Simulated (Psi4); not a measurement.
# Run report: C3H3, excited-state calculation

- system: C3H3, multiplicity 2, SMILES [CH]1C=C1
- method: TDDFT (CAM-B3LYP)/6-311G**, UKS (Psi4 1.11)

The geometry was optimised with CAM-B3LYP/6-311G**.

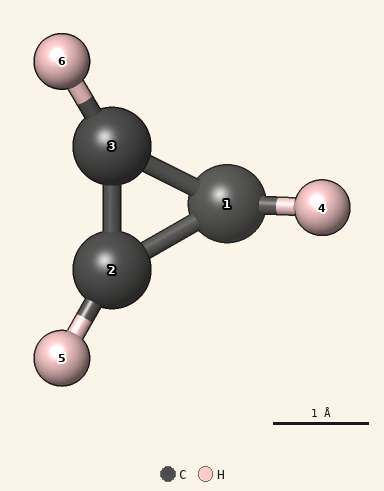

The input geometry (ball-and-stick view, seen on its broad side; atoms are numbered from 1 in the order of the input). Bond lengths as drawn: C–C 1.31 to 1.46 Å and C–H 1.08 to 1.09 Å.

## The input (calc.py)
```python
import psi4

psi4.set_memory('1600 MB')
psi4.set_num_threads(1)
psi4.set_output_file('psi4.out', False)

mol = psi4.geometry("""
0 2
C     -0.675002    -0.513384    -0.390667
C      0.570552     0.237112    -0.447863
C      0.156047    -0.119755     0.737327
H     -1.685613    -0.198159    -0.649207
H      1.315177     0.729612    -1.048642
H      0.318531    -0.128483     1.801038
symmetry c1
""")

options = {'basis': '6-311G**', 'reference': 'uks', 'save_jk': True}
psi4.set_options(options)

from psi4.driver.procrouting.response.scf_response import tdscf_excitations
energy_value, wavefunction = psi4.energy("cam-b3lyp", return_wfn=True)
states = tdscf_excitations(wavefunction, states=6, tda=False)
for k, s in enumerate(states, 1):
    print(f"root {k}: {s['EXCITATION ENERGY'] * 27.211386:.4f} eV  f = {s['OSCILLATOR STRENGTH (LEN)']:.4f}  {s['SYMMETRY']}")
print(f'total energy {energy_value:.8f} hartree = {energy_value * 27.211386:.5f} eV')
```

Run on 1 thread of Intel Xeon @ 2.50GHz (Skylake/Cascade Lake), 12 GiB of memory available, shared host.

Run as:
```bash
python calc.py
```

## Log
```
Psi4 1.11 release

   => Loading Basis Set <=

    Name: 6-311G**
    Role: ORBITAL
    Keyword: BASIS

         ---------------------------------------------------------
                                   SCF
                              UKS Reference
                        1 Threads,   1525 MiB Core
         ---------------------------------------------------------

  ==> Geometry <==

    Molecular point group: c1
    Full point group: C1

    Geometry (in Angstrom), charge = 0, multiplicity = 2:

       Center              X                  Y                   Z               Mass
    ------------   -----------------  -----------------  -----------------  -----------------
         C           -0.689527944711    -0.402009994072    -0.362211319413    12.000000000000
         C            0.556026055289     0.348486005928    -0.419407319413    12.000000000000
         C            0.141521055289    -0.008380994072     0.765782680587    12.000000000000
         H           -1.700138944711    -0.086784994072    -0.620751319413     1.007825032230
         H            1.300651055289     0.840986005928    -1.020186319413     1.007825032230
         H            0.304005055289    -0.017108994072     1.829493680587     1.007825032230

  Running in c1 symmetry.

  Rotational constants: A =      1.07573  B =      0.89520  C =      0.50271 [cm^-1]
  Rotational constants: A =  32249.58627  B =  26837.51212  C =  15070.77507 [MHz]
  Nuclear repulsion =   58.221497348977842

  Charge       = 0
  Multiplicity = 2
  Electrons    = 21
  Nalpha       = 11
  Nbeta        = 10

  ==> Algorithm <==

  SCF Algorithm Type is DF.
  DIIS enabled.
  MOM disabled.
  Fractional occupation disabled.
  Guess Type is SAD.
  Energy threshold   = 1.00e-06
  Density threshold  = 1.00e-06
  Integral threshold = 1.00e-12

  ==> Primary Basis <==

  Basis Set: 6-311G**
    Blend: 6-311G**
    Number of shells: 36
    Number of basis functions: 72
    Number of Cartesian functions: 75
    Spherical Harmonics?: true
    Max angular momentum: 2

  ==> DFT Potential <==

   => LibXC <=

    Version 7.1.2

   => Composite Functional: CAM-B3LYP <=

    CAM-B3LYP Hyb-GGA Exchange-Correlation Functional

    Deriv               =              1
    GGA                 =           TRUE
    Meta                =          FALSE

    Exchange Hybrid     =           TRUE
    MP2 Hybrid          =          FALSE

   => Exchange Functionals <=

    0.3500         Becke 88 [omega = 0.3300]
    0.4600   Short-range recipe for B88 functional - erf [omega = 0.3300]

   => Exact (HF) Exchange <=

    0.4600            HF,LR [omega = 0.3300]
    0.1900               HF

   => Correlation Functionals <=

    0.1900   Vosko, Wilk & Nusair (VWN5)
    0.8100   Lee, Yang & Parr

   => LibXC Density Thresholds  <==

    XC_HYB_GGA_XC_CAM_B3LYP:  1.00E-14

   => Molecular Quadrature <=

    Radial Scheme          =       TREUTLER
    Pruning Scheme         =           NONE
    Nuclear Scheme         =       TREUTLER

    Blocking Scheme        =         OCTREE
    BS radius alpha        =              1
    Pruning alpha          =              1
    Radial Points          =             75
    Spherical Points       =            302
    Total Points           =         130286
    Total Blocks           =           1032
    Max Points             =            256
    Max Functions          =             72
    Weights Tolerance      =       1.00E-15

   => Loading Basis Set <=

    Name: (6-311G** AUX)
    Role: JKFIT
    Keyword: DF_BASIS_SCF

  ==> Integral Setup <==

  DFHelper Memory: AOs need 0.040 GiB; user supplied 0.871 GiB.
  SCF_SUBTYPE=INCORE selected. In-core MEM_DF algorithm will be used.
  Using in-core AOs.

  ==> MemDFJK: Density-Fitted J/K Matrices <==

    J tasked:                   Yes
    K tasked:                   Yes
    wK tasked:                  Yes
    Omega:                3.300E-01
    Memory [MiB]:               891
    Algorithm:                 Core
    Schwarz Cutoff:           1E-12
    Mask sparsity (%):       0.0000
    Fitting Condition:        1E-10

   => Auxiliary Basis Set <=

  Basis Set: (6-311G** AUX)
    Blend: CC-PVTZ-JKFIT
    Number of shells: 105
    Number of basis functions: 327
    Number of Cartesian functions: 393
    Spherical Harmonics?: true
    Max angular momentum: 4

  Cached 100.0% of DFT collocation blocks in 0.247 [GiB].

  Minimum eigenvalue in the overlap matrix is 1.3623063065E-03.
  Reciprocal condition number of the overlap matrix is 2.4230279710E-04.
    Using symmetric orthogonalization.

  ==> Pre-Iterations <==

  SCF Guess: Superposition of Atomic Densities via on-the-fly atomic UHF (no occupation information).

   -------------------------
    Irrep   Nso     Nmo
   -------------------------
     A         72      72
   -------------------------
    Total      72      72
   -------------------------

  ==> Iterations <==

                           Total Energy        Delta E     RMS |[F,P]|

   @DF-UKS iter SAD:  -115.45193280027338   -1.15452e+02   0.00000e+00
   @DF-UKS iter   1:  -115.76938242419075   -3.17450e-01   7.21847e-03 ADIIS/DIIS
   @DF-UKS iter   2:  -115.81915952414795   -4.97771e-02   5.88670e-03 ADIIS/DIIS
   @DF-UKS iter   3:  -115.91021074264242   -9.10512e-02   3.12932e-04 ADIIS/DIIS
   @DF-UKS iter   4:  -115.91054005691402   -3.29314e-04   1.87871e-04 ADIIS/DIIS
   @DF-UKS iter   5:  -115.91064516879845   -1.05112e-04   5.02631e-05 DIIS
   @DF-UKS iter   6:  -115.91066586982461   -2.07010e-05   1.81642e-05 DIIS
   @DF-UKS iter   7:  -115.91066984939455   -3.97957e-06   3.27981e-06 DIIS
   @DF-UKS iter   8:  -115.91066996015402   -1.10759e-07   1.03194e-06 DIIS
   @DF-UKS iter   9:  -115.91066996782104   -7.66701e-09   3.76538e-07 DIIS
  Energy and wave function converged.

  ==> Post-Iterations <==

   Electrons on quadrature grid:
      Nalpha   =   11.0000007018 ; deviation = 7.018e-07
      Nbeta    =   10.0000010571 ; deviation = 1.057e-06
      Ntotal   =   21.0000017590 ; deviation = 1.759e-06

   @Spin Contamination Metric:   2.798897604E-03
   @S^2 Expected:                7.500000000E-01
   @S^2 Observed:                7.527988976E-01
   @S   Expected:                5.000000000E-01
   @S   Observed:                5.000000000E-01

    Orbital Energies [Eh]
    ---------------------

    Alpha Occupied:

       1A    -10.275565     2A    -10.274469     3A    -10.256306
       4A     -0.979117     5A     -0.664923     6A     -0.653575
       7A     -0.583199     8A     -0.465020     9A     -0.406155
      10A     -0.380368    11A     -0.222854

    Alpha Virtual:

      12A      0.038205    13A      0.111093    14A      0.115921
      15A      0.131570    16A      0.217484    17A      0.273342
      18A      0.297617    19A      0.313597    20A      0.414506
      21A      0.434778    22A      0.460184    23A      0.477529
      24A      0.538961    25A      0.543345    26A      0.596806
      27A      0.647594    28A      0.678019    29A      0.689888
      30A      0.738165    31A      0.811239    32A      0.862267
      33A      0.935966    34A      1.110944    35A      1.162375
      36A      1.253316    37A      1.325665    38A      1.382420
      39A      1.407082    40A      1.543293    41A      1.558526
      42A      1.656448    43A      1.707809    44A      1.727151
      45A      1.763504    46A      1.845344    47A      1.855932
      48A      1.990803    49A      1.998295    50A      2.072672
      51A      2.182759    52A      2.301392    53A      2.383881
      54A      2.502619    55A      2.554852    56A      2.578094
      57A      2.625461    58A      2.655319    59A      2.733871
      60A      2.811817    61A      2.930480    62A      2.930660
      63A      2.940174    64A      3.005918    65A      3.120905
      66A      3.490646    67A      3.722182    68A      4.024739
      69A      4.102239    70A     23.622373    71A     24.042455
      72A     24.543584

    Beta Occupied:

       1A    -10.274011     2A    -10.272950     3A    -10.242939
       4A     -0.969411     5A     -0.650161     6A     -0.645172
       7A     -0.571904     8A     -0.435968     9A     -0.385906
      10A     -0.371513

    Beta Virtual:

      11A      0.030161    12A      0.049342    13A      0.111730
      14A      0.117777    15A      0.136759    16A      0.227992
      17A      0.283483    18A      0.300037    19A      0.316077
      20A      0.426036    21A      0.439269    22A      0.469279
      23A      0.494309    24A      0.550224    25A      0.571675
      26A      0.608396    27A      0.654541    28A      0.680323
      29A      0.704387    30A      0.742995    31A      0.828265
      32A      0.867382    33A      0.937020    34A      1.120135
      35A      1.182453    36A      1.275773    37A      1.333917
      38A      1.391805    39A      1.412306    40A      1.559337
      41A      1.571445    42A      1.669762    43A      1.713425
      44A      1.739252    45A      1.779446    46A      1.849432
      47A      1.859511    48A      2.009649    49A      2.019285
      50A      2.095536    51A      2.194423    52A      2.312318
      53A      2.390364    54A      2.513375    55A      2.559750
      56A      2.583357    57A      2.626887    58A      2.667803
      59A      2.747178    60A      2.825425    61A      2.937898
      62A      2.946437    63A      2.973798    64A      3.011140
      65A      3.124329    66A      3.496126    67A      3.730936
      68A      4.028335    69A      4.115005    70A     23.629416
      71A     24.052528    72A     24.545410

    Final Occupation by Irrep:
              A
    DOCC [    10 ]
    SOCC [     1 ]
    NA   [    11 ]
    NB   [    10 ]

  @DF-UKS Final Energy:  -115.91066996782104

   => Energetics <=

    Nuclear Repulsion Energy =             58.2214973489778416
    One-Electron Energy =                -269.7626380785852689
    Two-Electron Energy =                 108.1217125107558417
    DFT Exchange-Correlation Energy =     -12.4912417489694398
    Empirical Dispersion Energy =           0.0000000000000000
    VV10 Nonlocal Energy =                  0.0000000000000000
    Total Energy =                       -115.9106699678210362

  UHF NO Occupations:
  HONO-2 :    9  A 1.9995305
  HONO-1 :   10  A 1.9993252
  HONO-0 :   11  A 1.0000000
  LUNO+0 :   12  A 0.0006748
  LUNO+1 :   13  A 0.0004695
  LUNO+2 :   14  A 0.0001632
  LUNO+3 :   15  A 0.0000548

Computation Completed

Properties will be evaluated at   0.000000,   0.000000,   0.000000 [a0]

Properties computed using the SCF density matrix

 Multipole Moments:

 ------------------------------------------------------------------------------------
     Multipole            Electronic (a.u.)      Nuclear  (a.u.)        Total (a.u.)
 ------------------------------------------------------------------------------------

 L = 1.  Multiply by 2.5417464519 to convert [e a0] to [Debye]
 Dipole X            :          0.3781523           -0.0895122            0.2886400
 Dipole Y            :         -0.2363664            0.6910013            0.4546349
 Dipole Z            :          0.0610654            0.1767655            0.2378309
 Magnitude           :                                                    0.5887015

 ------------------------------------------------------------------------------------

	total time  =         10 seconds =       0.17 minutes

******************************************************************************************
**********                               WARNING                                **********
**********       The names of excited state variables changed between 1.5       **********
**********     and 1.6. For a quick solution, remove the symmetry specifier     **********
**********   from the variable name. For full details, see 'Notes on Psivars'   **********
**********                        in the documentation.                         **********
******************************************************************************************

         ---------------------------------------------------------
                         TDSCF excitation energies
         ---------------------------------------------------------

  ==> Options <==

     Residual threshold  : 1.0000e-04
     Initial guess       : denominators
     Reference           : UHF
     Solver type         : RPA (Hamiltonian)

  ==> Requested Excitations <==

      6 singlet states with A symmetry

  ==> Seeking the lowest 6 singlet states with A symmetry

                        Generalized Hamiltonian Solver

  ==> Options <==

    Max number of iterations        = 60
    Eigenvector tolerance           = 1.0000e-04
    Max number of expansion vectors = 1200

  => Iterations <=
                              Max[D[value]]     Max[|R|]   # vectors
  HamiltonianSolver iter   1:   2.30947e-01  1.69370e-01     24
  HamiltonianSolver iter   2:   9.28247e-03  5.00601e-02     36
  HamiltonianSolver iter   3:   8.93133e-04  1.29447e-02     48
  HamiltonianSolver iter   4:   3.82171e-04  9.10662e-02     60
  HamiltonianSolver iter   5:   2.11586e-03  1.73681e-02     72
  HamiltonianSolver iter   6:   6.08352e-05  3.54386e-03     84
  HamiltonianSolver iter   7:   2.09692e-06  7.95227e-04     90
  HamiltonianSolver iter   8:   6.81684e-08  1.49698e-04     92
  HamiltonianSolver iter   9:   3.16876e-09  6.62679e-05     94      Converged

******************************************************************************************
**********                               WARNING                                **********
**********  Length-gauge rotatory strengths are **NOT** gauge-origin invariant  **********
******************************************************************************************

                                    Excitation Energy         Total Energy        Oscillator Strength             Rotatory Strength
     #   Sym: GS->ES (Trans)        au              eV              au          au (length)    au (velocity)    au (length)    au (velocity)
    ---- -------------------- --------------- --------------- --------------- --------------- --------------- --------------- ---------------
     1        A->A (1 A)       0.08699         2.36711        -115.82368       0.0049          0.0060          0.0000          0.0000
     2        A->A (1 A)       0.20313         5.52752        -115.70754       0.0010          0.0001          0.0000          0.0000
     3        A->A (1 A)       0.21026         5.72142        -115.70041       0.0231          0.0380         -0.0000         -0.0000
     4        A->A (1 A)       0.21471         5.84258        -115.69596       0.0012          0.0023          0.0000          0.0000
     5        A->A (1 A)       0.21666         5.89561        -115.69401       0.0005          0.0003          0.0000          0.0000
     6        A->A (1 A)       0.22414         6.09905        -115.68653       0.0027          0.0034         -0.0000         -0.0000

Contributing excitations and de-excitations
Only contributions with abs(coeff) > 1.00e-01 will be printed:

Excited State    1 (1 A):   0.08699 au   523.78 nm f = 0.0049
Alpha orbitals:
  Sums of squares: Xssq =  9.674328e-01; Yssq =  6.388230e-03; Xssq - Yssq =  9.610446e-01
     11a (a) ->  12a (a)    0.977413 (95.534%)
Beta orbitals:
  Sums of squares: Xssq =  5.541533e-02; Yssq =  1.645991e-02; Xssq - Yssq =  3.895542e-02
      9a (b) ->  12a (b)    0.197141 ( 3.886%)

Excited State    2 (1 A):   0.20313 au   224.30 nm f = 0.0010
Alpha orbitals:
  Sums of squares: Xssq =  1.898816e-01; Yssq =  8.624983e-04; Xssq - Yssq =  1.890191e-01
     11a (a) ->  14a (a)    0.380424 (14.472%)
     11a (a) ->  16a (a)    0.192397 ( 3.702%)
Beta orbitals:
  Sums of squares: Xssq =  8.125213e-01; Yssq =  1.540403e-03; Xssq - Yssq =  8.109809e-01
      9a (b) ->  12a (b)   -0.121651 ( 1.480%)
     10a (b) ->  11a (b)   -0.886996 (78.676%)

Excited State    3 (1 A):   0.21026 au   216.70 nm f = 0.0231
Alpha orbitals:
  Sums of squares: Xssq =  9.948761e-01; Yssq =  1.834159e-04; Xssq - Yssq =  9.946927e-01
     11a (a) ->  13a (a)   -0.137623 ( 1.894%)
     11a (a) ->  15a (a)   -0.980317 (96.102%)
Beta orbitals:
  Sums of squares: Xssq =  5.948590e-03; Yssq =  6.413174e-04; Xssq - Yssq =  5.307272e-03

Excited State    4 (1 A):   0.21471 au   212.21 nm f = 0.0012
Alpha orbitals:
  Sums of squares: Xssq =  9.978112e-01; Yssq =  1.126335e-04; Xssq - Yssq =  9.976986e-01
     11a (a) ->  13a (a)    0.980496 (96.137%)
     11a (a) ->  15a (a)   -0.143766 ( 2.067%)
Beta orbitals:
  Sums of squares: Xssq =  2.508716e-03; Yssq =  2.072786e-04; Xssq - Yssq =  2.301437e-03

Excited State    5 (1 A):   0.21666 au   210.30 nm f = 0.0005
Alpha orbitals:
  Sums of squares: Xssq =  8.231266e-01; Yssq =  3.027773e-04; Xssq - Yssq =  8.228238e-01
     11a (a) ->  14a (a)   -0.883933 (78.134%)
     11a (a) ->  16a (a)   -0.169038 ( 2.857%)
Beta orbitals:
  Sums of squares: Xssq =  1.776814e-01; Yssq =  5.051772e-04; Xssq - Yssq =  1.771762e-01
     10a (b) ->  11a (b)   -0.414681 (17.196%)

Excited State    6 (1 A):   0.22414 au   203.28 nm f = 0.0027
Alpha orbitals:
  Sums of squares: Xssq =  5.101475e-01; Yssq =  1.140845e-02; Xssq - Yssq =  4.987391e-01
      8a (a) ->  12a (a)    0.150663 ( 2.270%)
      9a (a) ->  12a (a)    0.662191 (43.850%)
     11a (a) ->  12a (a)    0.181009 ( 3.276%)
Beta orbitals:
  Sums of squares: Xssq =  5.053150e-01; Yssq =  4.054086e-03; Xssq - Yssq =  5.012609e-01
      9a (b) ->  12a (b)   -0.694374 (48.216%)
     10a (b) ->  11a (b)    0.106323 ( 1.130%)

******************************************************************************************
**********                               WARNING                                **********
**********       The names of excited state variables changed between 1.5       **********
**********     and 1.6. For a quick solution, remove the symmetry specifier     **********
**********   from the variable name. For full details, see 'Notes on Psivars'   **********
**********                        in the documentation.                         **********
******************************************************************************************
```

## Standard output
```
root 1: 2.3671 eV  f = 0.0049  A
root 2: 5.5275 eV  f = 0.0010  A
root 3: 5.7214 eV  f = 0.0231  A
root 4: 5.8426 eV  f = 0.0012  A
root 5: 5.8956 eV  f = 0.0005  A
root 6: 6.0991 eV  f = 0.0027  A
total energy -115.91066997 hartree = -3154.08998 eV
```

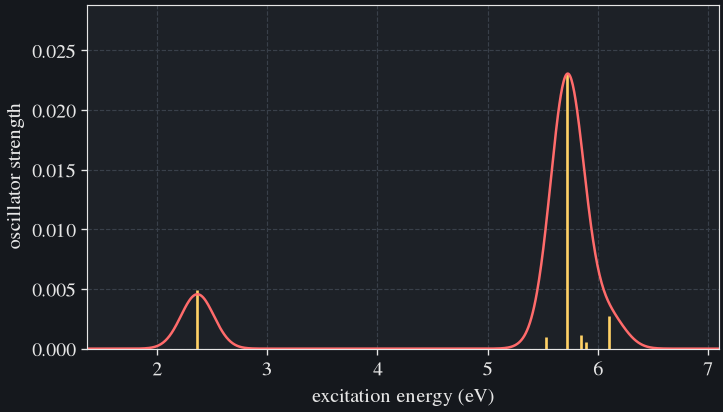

Computed excitations as sticks (degenerate states added up, dark ones marked on the axis), with a Gaussian envelope of 0.35 eV full width at half maximum, scaled to the tallest. Of the 6 states the lowest lies at 2.37 eV (f = 0.005); the strongest line is at 5.72 eV, or 217 nm (f = 0.023).

## Summary

| quantity | value |
| --- | --- |
| outcome | converged |
| total energy | −115.910670 hartree |
| basis functions | 72 |
| ⟨S²⟩ | 0.753 |
| dipole moment | 1.50 D |
| lowest excitation | 2.37 eV |
| wall time | 70 s |
| peak memory | 0.51 GiB |
